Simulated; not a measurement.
## Geometry relaxation, with input and output: BPH$_{5}$Cl

BPH$_{5}$Cl, computed with RKS B3LYP-D4/6-31G*.

The input holds or restrains some coordinates. It belongs to a series of runs on one base structure; here: pulled along the bonds that form and break, towards end A. Figures and captions count atoms from 1; the log counts them from 0 in places.

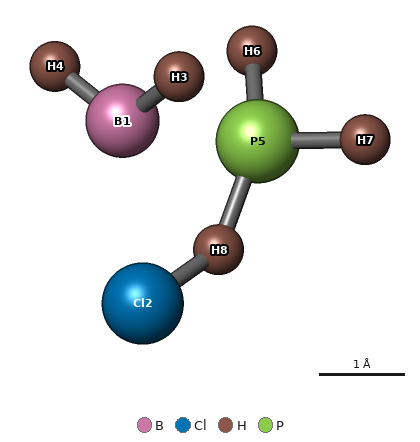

*The starting structure (ball-and-stick view, seen at a tilt; atoms are numbered from 1 in the order of the input).*

Bond lengths as drawn: B–H 1.19 Å, Cl–H 1.34 Å and H–P 1.40 to 1.42 Å.

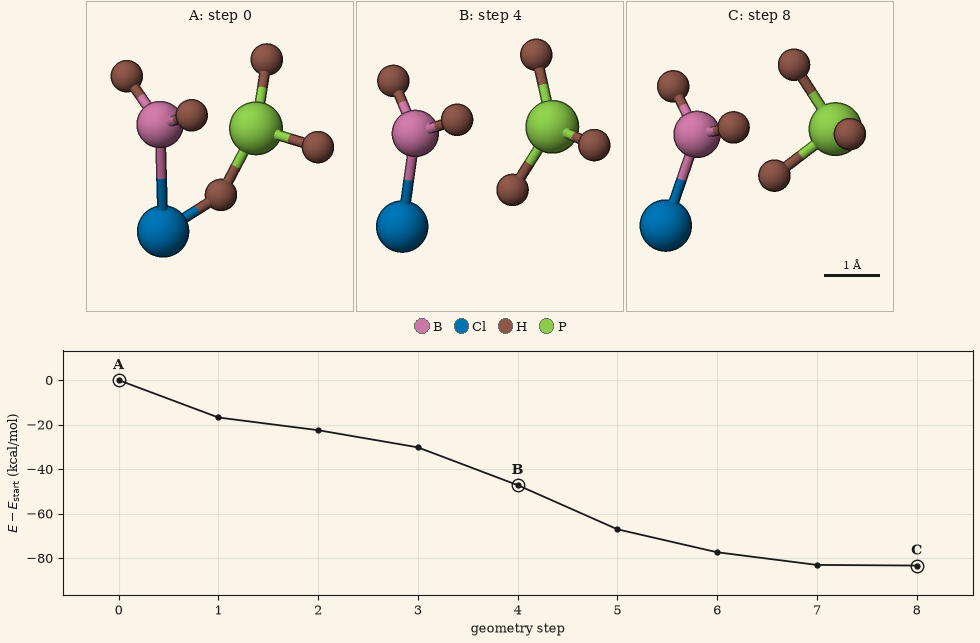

*Frames of the restrained relaxation (ball-and-stick view, seen at a tilt) above the curves, on which the letters mark them (the first geometry is step 0 here and step 1 in the log).*

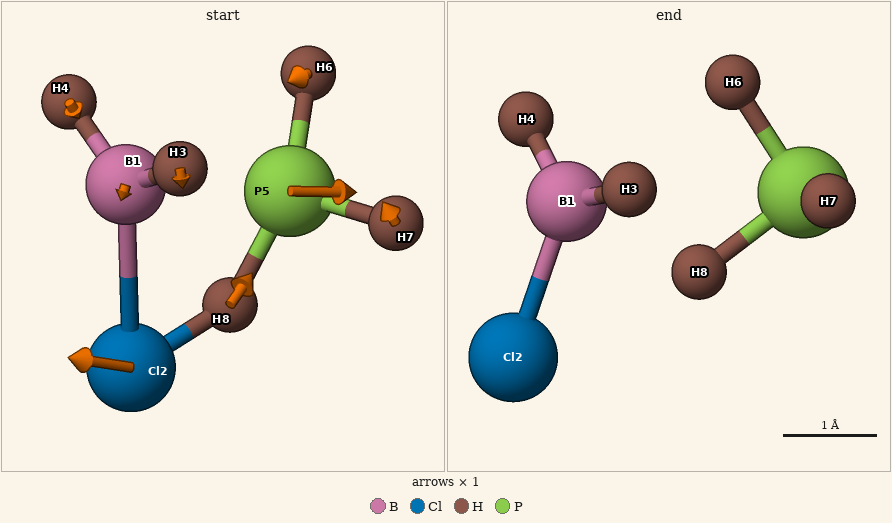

*Before (left) and after (right) the restrained relaxation, at one scale (ball-and-stick view, seen at a tilt). The orange arrows give the displacements, at true length.*

Cl2 moves most after the best rigid fit: 0.91 Å. By element the largest moves are Cl 0.91 Å, P 0.87 Å, H 0.52 Å, B 0.19 Å. Among the contacts that change: Cl2–H8 1.342 → 2.579 Å, B1–Cl2 2.210 → 1.824 Å, P5–H8 1.397 → 1.420 Å, B1–H4 1.190 → 1.184 Å. Bonds break: Cl2–H8 (1.34 → 2.58 Å). Among the angles that change: H6–P5–H8 144.9° → 94.3°, H6–P5–H7 109.4° → 94.2°, H7–P5–H8 101.9° → 93.8°. Over 8 geometry steps the energy falls by 83.3 kcal/mol. The largest force component goes from 7.1 to 0.98 eV/Å. (Atoms are counted from 1 in the order of the input.)

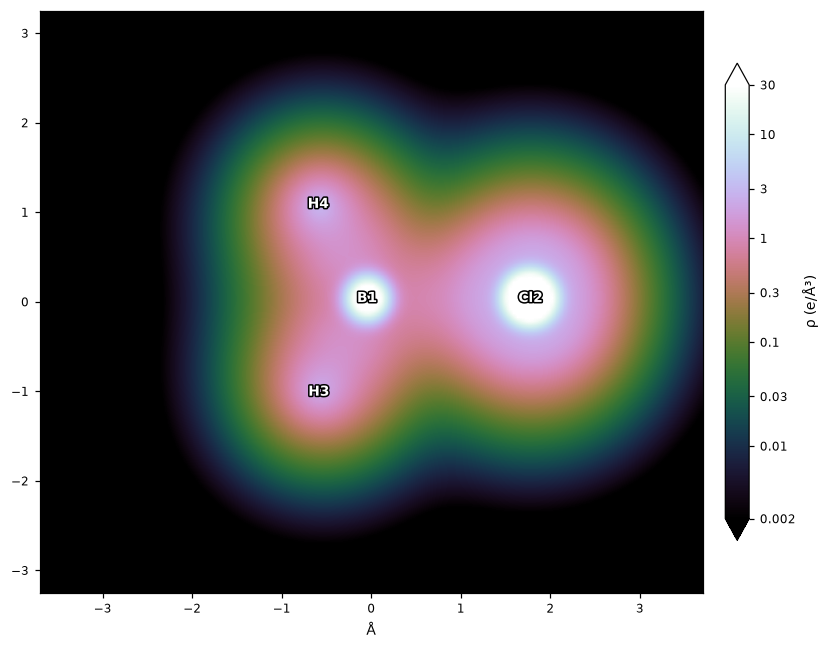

*Electron density on the plane of atoms Cl2, B1 and H4.*

The section cuts through B, Cl and H sites. B–Cl (1.82 Å): ρ at the midpoint is about 1.2 e/Å³. B–H (1.18 Å): ρ is about 1.3 e/Å³ halfway.

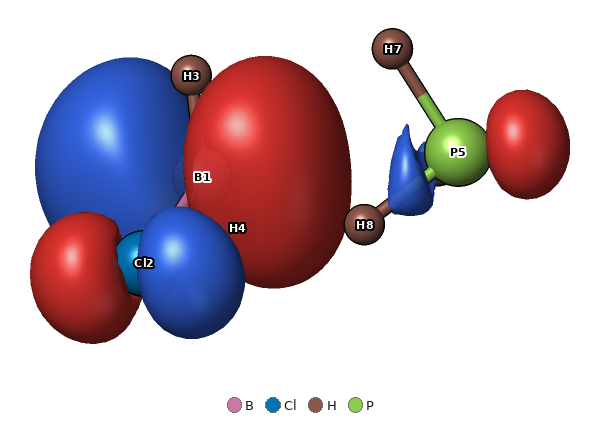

*The LUMO at ±0.1 Å⁻³ᐟ² (red and blue are the two phases), seen at an oblique angle.*

It lies mainly on B1 (60 %) and Cl2 (15 %). Its energy is −1.68 eV.

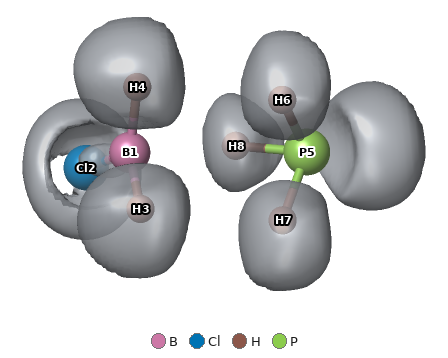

*Isosurface of the electron localisation function at 0.85 (grey), seen from the side. Core shells and regions of very low density are left out.*



The input and output of the run follow.

**The input**
```yaml
crystal:
  periodic: [false, false, false]
  atoms:
    - { symbol: B, position_ang: [0.0, 0.0, 0.0] }
    - { symbol: Cl, position_ang: [0.0, 0.0, 2.21] }
    - { symbol: H, position_ang: [1.0305, 0.0, -0.595] }
    - { symbol: H, position_ang: [-1.0305, 0.0, -0.595] }
    - { symbol: P, position_ang: [0.0924, -2.0952, 0.6969] }
    - { symbol: H, position_ang: [-0.6759, -2.9172, -0.1694] }
    - { symbol: H, position_ang: [1.442, -2.5368, 0.6936] }
    - { symbol: H, position_ang: [0.0567, -1.2871, 1.8353] }
basis:
  gaussian: { orbitals: "6-31G*" }
hamiltonian:
  xc: b3lyp
  dispersion: d4
relax:
  f_tol: 0.15
  max_steps: 25
  restrain:
    - { distance: [0, 4], at: 3.11, k: 30.0 }
    - { distance: [7, 1], at: 2.57, k: 30.0 }
    - { distance: [0, 1], at: 1.86, k: 30.0 }
    - { distance: [7, 4], at: 1.42, k: 30.0 }
output:
  orbitals: {}
```

Launched with:
```bash
dft run input.yaml --threads 1 --pin off --max-ram 2048MiB --backend cpu --events-out ev --progress --plain --runs-dir out
```

**Output**
```
The last accepted step is kept in [file] (removed where the run ends without a failure and the disk answers)
Engine: dft, aarch64-unknown-linux-gnu
Functional definition: B3LYP
  parameter a0 = 0.2
  parameter ax = 0.72
  parameter ac = 0.81
  exchange = (1 - a0 - ax)*slater_x + ax*b88_x + a0*exact_x
  correlation = (1 - ac)*vwn_rpa_c + ac*lyp_c
695 factors; integrals over basis functions are off by at most 7.5e-4 eV
mean field evaluation 1: about -22564.7458 eV, gradient 1.5e1 eV
mean field evaluation 2: about -22565.0350 eV, gradient 1.2e1 eV
mean field evaluation 4: about -22565.5330 eV, gradient 7.0e-1 eV
mean field evaluation 8: about -22565.5469 eV, gradient 1.1e-2 eV
mean field -22565.54693225 eV, -829.2685542832 hartree, gradient 2.9e-5 eV, S^2 0.000000; 0 other end points of the search recorded, 0 dependent functions left out
the calculation of the forces begins
reference -22565.54715848 eV, -829.2685625970 hartree; 21, 21 occupied and 42, 42 virtual orbitals, 695 factors
relax step   1: F+E_penalty+E_count = -22565.82407400 eV  Δ(F+E_penalty+E_count) = +0.000e0 eV  max|allowed force component| = 7.119e0 eV/Å  E_restraint = 36.62563427 eV  max|allowed force component, restraints' pulls added| = 4.247e1 eV/Å  Δτ_max = 0.0000 Å  (24 SCF iters, accepted)
  distance B 0 - P 4 = 2.2100 Å
  distance H 7 - Cl 1 = 1.3417 Å
  distance B 0 - Cl 1 = 2.2100 Å
  distance H 7 - P 4 = 1.3965 Å
these checks for a lower state are left out or cut short: starts, cluster_reference, orbital_swaps, neighbouring_geometries, increment
695 factors; integrals over basis functions are off by at most 6.5e-4 eV
mean field evaluation 16: about -22566.2668 eV, gradient 9.0e-1 eV
mean field -22566.28488409 eV, -829.2956735130 hartree, gradient 5.1e-5 eV, S^2 0.000000; 0 other end points of the search recorded, 0 dependent functions left out
[... from here on the field's lines of each further geometry are left out, up to the last ...]
relax step   2: F+E_penalty+E_count = -22566.55163125 eV  Δ(F+E_penalty+E_count) = -7.276e-1 eV  max|allowed force component| = 3.214e0 eV/Å  E_restraint = 19.99839197 eV  max|allowed force component, restraints' pulls added| = 2.938e1 eV/Å  Δτ_max = 0.1903 Å  (30 SCF iters, accepted)
relax step   3: F+E_penalty+E_count = -22566.79902859 eV  Δ(F+E_penalty+E_count) = -2.474e-1 eV  max|allowed force component| = 2.738e0 eV/Å  E_restraint = 8.39447391 eV  max|allowed force component, restraints' pulls added| = 1.825e1 eV/Å  Δτ_max = 0.1949 Å  (29 SCF iters, accepted)
relax step   4: F+E_penalty+E_count = -22567.13367405 eV  Δ(F+E_penalty+E_count) = -3.346e-1 eV  max|allowed force component| = 2.579e0 eV/Å  E_restraint = 2.04195755 eV  max|allowed force component, restraints' pulls added| = 8.596e0 eV/Å  Δτ_max = 0.1916 Å  (27 SCF iters, accepted)
relax step   5: F+E_penalty+E_count = -22567.86946796 eV  Δ(F+E_penalty+E_count) = -7.358e-1 eV  max|allowed force component| = 1.617e0 eV/Å  E_restraint = 0.04731658 eV  max|allowed force component, restraints' pulls added| = 2.503e0 eV/Å  Δτ_max = 0.1914 Å  (28 SCF iters, accepted)
relax step   6: F+E_penalty+E_count = -22568.73076909 eV  Δ(F+E_penalty+E_count) = -8.613e-1 eV  max|allowed force component| = 1.833e0 eV/Å  E_restraint = 0.06036310 eV  max|allowed force component, restraints' pulls added| = 1.798e0 eV/Å  Δτ_max = 0.1947 Å  (27 SCF iters, accepted)
relax step   7: F+E_penalty+E_count = -22569.17819507 eV  Δ(F+E_penalty+E_count) = -4.474e-1 eV  max|allowed force component| = 2.010e0 eV/Å  E_restraint = 0.12235477 eV  max|allowed force component, restraints' pulls added| = 2.485e0 eV/Å  Δτ_max = 0.1949 Å  (27 SCF iters, accepted)
relax step   8: F+E_penalty+E_count = -22569.42506720 eV  Δ(F+E_penalty+E_count) = -2.469e-1 eV  max|allowed force component| = 9.409e-1 eV/Å  E_restraint = 0.04586512 eV  max|allowed force component, restraints' pulls added| = 7.641e-1 eV/Å  Δτ_max = 0.1993 Å  (27 SCF iters, accepted)
the calculation of the forces begins
reference -22569.20526803 eV, -829.4029956432 hartree; 21, 21 occupied and 42, 42 virtual orbitals, 697 factors
relax step   9: F+E_penalty+E_count = -22569.43748806 eV  Δ(F+E_penalty+E_count) = -1.242e-2 eV  max|allowed force component| = 9.827e-1 eV/Å  E_restraint = 0.02136490 eV  max|allowed force component, restraints' pulls added| = 5.540e-2 eV/Å  Δτ_max = 0.1145 Å  (26 SCF iters, accepted)
  distance B 0 - P 4 = 3.1192 Å
  distance H 7 - Cl 1 = 2.5787 Å
  distance B 0 - Cl 1 = 1.8244 Å
  distance H 7 - P 4 = 1.4205 Å
697 factors; integrals over basis functions are off by at most 7.0e-4 eV
mean field -22569.20503846 eV, -829.4029872066 hartree, gradient 6.5e-6 eV, S^2 0.000000; 1 other end points of the search recorded, 0 dependent functions left out
the calculation of the forces begins
reference -22569.20526803 eV, -829.4029956432 hartree; 21, 21 occupied and 42, 42 virtual orbitals, 697 factors
Total energy: -22569.43771763 eV, -829.4115380085 hartree
Atom 0 at     0.016217     0.089307     0.155274 Å, force    -0.002054     0.719927     0.938880 eV/Å
Atom 1 at    -0.016225     0.843055     1.816426 Å, force     0.019975    -0.209893    -0.982697 eV/Å
Atom 2 at     1.071212     0.002473    -0.378359 Å, force     0.017133    -0.033456     0.022690 eV/Å
Atom 3 at    -1.025980    -0.142755    -0.355954 Å, force    -0.055399    -0.006199     0.008331 eV/Å
Atom 4 at     0.190957    -2.920974     0.953380 Å, force     0.039497    -0.241027     0.070935 eV/Å
Atom 5 at    -0.590311    -2.584035    -0.183437 Å, force    -0.020842    -0.010951    -0.028403 eV/Å
Atom 6 at     1.394100    -2.394894     0.411408 Å, force     0.025245    -0.019710    -0.012466 eV/Å
Atom 7 at    -0.124771    -1.728477     1.657663 Å, force    -0.023557    -0.198690    -0.017270 eV/Å
Dipole moment:     0.022719    -0.098250    -0.257405 e Å
```

**Trajectory as extended XYZ (Å, eV, eV/Å), 9 frames, from step=1 to step=9**
```
8
Properties=species:S:1:pos:R:3:forces:R:3 step=1 energy=-22565.82407
B     0.0000    0.0000    0.0000    0.3747  -3.7792   0.0982
Cl    0.0000    0.0000    2.2100    0.1227   7.1187   1.4087
H     1.0305    0.0000   -0.5950    0.3021   1.2892   0.6220
H    -1.0305    0.0000   -0.5950   -0.3611   0.9285   0.7060
P     0.0924   -2.0952    0.6969    0.3960  -2.2472  -4.8736
H    -0.6759   -2.9172   -0.1694    0.3203  -0.4609   0.2003
H     1.4420   -2.5368    0.6936   -0.1970  -0.2497  -0.5764
H     0.0567   -1.2871    1.8353   -0.9578  -2.5994   2.4148
8
Properties=species:S:1:pos:R:3:forces:R:3 step=2 energy=-22566.55163
B    -0.0025    0.1166    0.0244    0.3231  -3.2139   0.6216
Cl   -0.0041    0.1876    2.1783    0.1060   2.9219  -0.9766
H     1.0306    0.0135   -0.5870    0.0294   1.1026   0.7810
H    -1.0322    0.0101   -0.5867   -0.1400   0.8447   0.8008
P     0.0995   -2.2519    0.7107    1.1476   0.8159  -2.0357
H    -0.6806   -2.9345   -0.1785   -0.5353  -1.0927  -0.1622
H     1.4517   -2.5463    0.6869    0.3522  -0.7362  -0.5924
H     0.0527   -1.4314    1.8284   -1.2829  -0.6423   1.5634
8
Properties=species:S:1:pos:R:3:forces:R:3 step=3 energy=-22566.79903
B    -0.0054    0.2258    0.0592    0.3000  -2.7382   0.6678
Cl   -0.0079    0.3727    2.1174    0.0239   1.5909  -2.0030
H     1.0274    0.0231   -0.5763   -0.3357   1.1150   0.9768
H    -1.0305    0.0179   -0.5765    0.1907   0.9040   0.9640
P     0.1185   -2.3713    0.7189    1.2750   1.1739  -0.3984
H    -0.6899   -2.9471   -0.1814   -1.0284  -1.0211  -0.5557
H     1.4609   -2.5567    0.6806    0.9893  -0.8468  -0.7333
H     0.0420   -1.6007    1.8344   -1.4148  -0.1777   1.0818
8
Properties=species:S:1:pos:R:3:forces:R:3 step=4 energy=-22567.13367
B    -0.0081    0.3168    0.0915    0.2645  -2.5793   0.3169
Cl   -0.0094    0.5431    2.0298   -0.0138   0.9184  -2.1527
H     1.0192    0.0420   -0.5586   -0.5140   1.1770   1.0735
H    -1.0249    0.0340   -0.5593    0.3611   1.0098   1.0521
P     0.1452   -2.4875    0.7311    0.7594   0.5936   0.7079
H    -0.7086   -2.9596   -0.1930   -0.8700  -0.4957  -0.6582
H     1.4846   -2.5712    0.6661    1.2985  -0.6369  -0.9066
H     0.0172   -1.7539    1.8688   -1.2857   0.0131   0.5670
8
Properties=species:S:1:pos:R:3:forces:R:3 step=5 energy=-22567.86947
B    -0.0085    0.3354    0.0893    0.1659  -1.6166   0.3371
Cl   -0.0038    0.6865    1.9031   -0.0304   0.5334  -1.3827
H     1.0156    0.1040   -0.5215   -0.1884   0.7544   0.5929
H    -1.0269    0.0876   -0.5213    0.1095   0.6593   0.6141
P     0.1727   -2.6358    0.7952    0.7037  -0.8471   0.9420
H    -0.7474   -2.9591   -0.2328    0.4240   0.6662   0.3389
H     1.5715   -2.5899    0.6124   -0.5439   0.0326  -0.6696
H    -0.0580   -1.8650    1.9520   -0.6404  -0.1823  -0.7729
8
Properties=species:S:1:pos:R:3:forces:R:3 step=6 energy=-22568.73077
B    -0.0022    0.1982    0.1023    0.0191   0.4699   0.3137
Cl   -0.0008    0.7528    1.8347   -0.0064   0.0182  -0.8945
H     1.0335    0.1541   -0.4950   -0.0533  -0.0799   0.3193
H    -1.0429    0.1284   -0.4882    0.0816  -0.1336   0.3630
P     0.2141   -2.7988    0.8934   -0.3440  -1.8325   1.1613
H    -0.6975   -2.8551   -0.2074    0.5612   0.9337   0.2689
H     1.5459   -2.5552    0.5276   -0.2483   0.6466  -0.4853
H    -0.1348   -1.8607    1.9091   -0.0099  -0.0224  -1.0463
8
Properties=species:S:1:pos:R:3:forces:R:3 step=7 energy=-22569.17820
B     0.0085    0.0538    0.1264   -0.1002   2.0104   0.1709
Cl   -0.0044    0.7936    1.7869    0.0314  -0.4112  -0.6374
H     1.0546    0.1294   -0.4558   -0.1440  -0.6457   0.2487
H    -1.0481    0.0963   -0.4469    0.2270  -0.6812   0.2657
P     0.2376   -2.9661    0.9905   -0.5291   0.3303  -0.4933
H    -0.6376   -2.6761   -0.1796    0.8225  -0.0098   0.9560
H     1.4768   -2.4422    0.4446   -0.6990   0.0880   0.2334
H    -0.1721   -1.8250    1.8104    0.3915  -0.6808  -0.7439
8
Properties=species:S:1:pos:R:3:forces:R:3 step=8 energy=-22569.42507
B     0.0209    0.0945    0.1342   -0.2051   0.7144   0.6938
Cl   -0.0176    0.8067    1.8084    0.0347  -0.1807  -0.9409
H     1.0747    0.0176   -0.4074   -0.0004  -0.0594   0.0816
H    -1.0279   -0.0974   -0.4045    0.1602  -0.0260   0.1560
P     0.2089   -2.9220    0.9472   -0.0783  -0.1481  -0.0138
H    -0.6238   -2.5709   -0.1704    0.2591   0.0263   0.2617
H     1.4227   -2.3760    0.4156   -0.3085   0.0391   0.0896
H    -0.1427   -1.7888    1.7533    0.1382  -0.3657  -0.3280
8
Properties=species:S:1:pos:R:3:forces:R:3 step=9 energy=-22569.43749
B     0.0162    0.0893    0.1553   -0.0021   0.7199   0.9389
Cl   -0.0162    0.8431    1.8164    0.0200  -0.2099  -0.9827
H     1.0712    0.0025   -0.3784    0.0171  -0.0335   0.0227
H    -1.0260   -0.1428   -0.3560   -0.0554  -0.0062   0.0083
P     0.1910   -2.9210    0.9534    0.0395  -0.2410   0.0709
H    -0.5903   -2.5840   -0.1834   -0.0208  -0.0110  -0.0284
H     1.3941   -2.3949    0.4114    0.0252  -0.0197  -0.0125
H    -0.1248   -1.7285    1.6577   -0.0236  -0.1987  -0.0173
```

**Results in brief**

- outcome: converged under the restraints of the input
- total energy: −22569.4377 eV
- mean-field energy: −22569.2053 eV
- largest force (length of the vector) at the end, held atoms and coordinates included: 1.183 eV/Å
- hardware: 1 thread of Arm Neoverse V2, 24 GiB of memory available, shared host
- wall time: 25 s
- peak memory: 0.13 GiB
